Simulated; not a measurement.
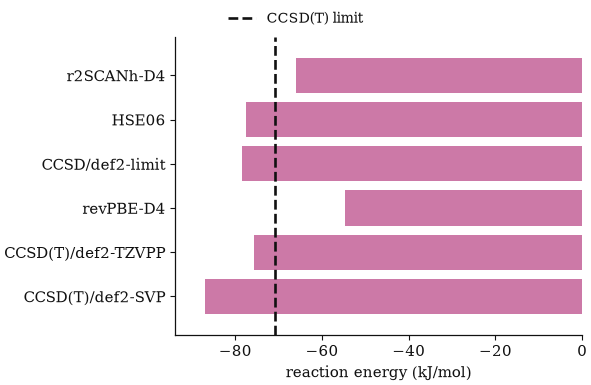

Electronic reaction energy of C₂H₃F₃Se (C[Se]C(F)(F)F) + H₂ ([H][H]) → CH₄Se (C[SeH]) + CHF₃ (FC(F)F) (SMILES in brackets) at several levels (functionals in def2-TZVPP unless a basis is named), isolated molecules at PBE0-D4 triple-zeta geometries, minima by their frequencies, no zero-point or thermal terms. The line is frozen-core CCSD(T) at the basis limit (MP2 extrapolated from triple and quadruple zeta, plus CCSD(T) less MP2 in a smaller set). No dispersion term is added to HSE06. The distance of CCSD(T)/def2-TZVPP and CCSD(T)/def2-SVP to the limit includes basis error. The limit lies 4.9 kJ/mol from CCSD(T)/def2-TZVPP, so the line itself is uncertain by a part of that.

Q: What do zero-point energy and temperature add?

A: Zero-point change 21.3 kJ/mol; at 298.15 K and 1 bar the CCSD(T) limit plus thermal terms gives an enthalpy of reaction of −55.2 and a free energy of −66.8 kJ/mol (harmonic PBE0-D4 modes, ideal gas).

Q: Which level comes closest to the line (CCSD(T) limit), and which misses most?

A: Closest r2SCANh-D4 (−66.0 kJ/mol) and CCSD(T)/def2-TZVPP (−75.8 kJ/mol), against −70.9 kJ/mol; farthest revPBE-D4 (−54.7 kJ/mol).

Note: no scalar relativity up to krypton; outer-core shells are correlated without core-valence functions, which makes the correlated values less sure.
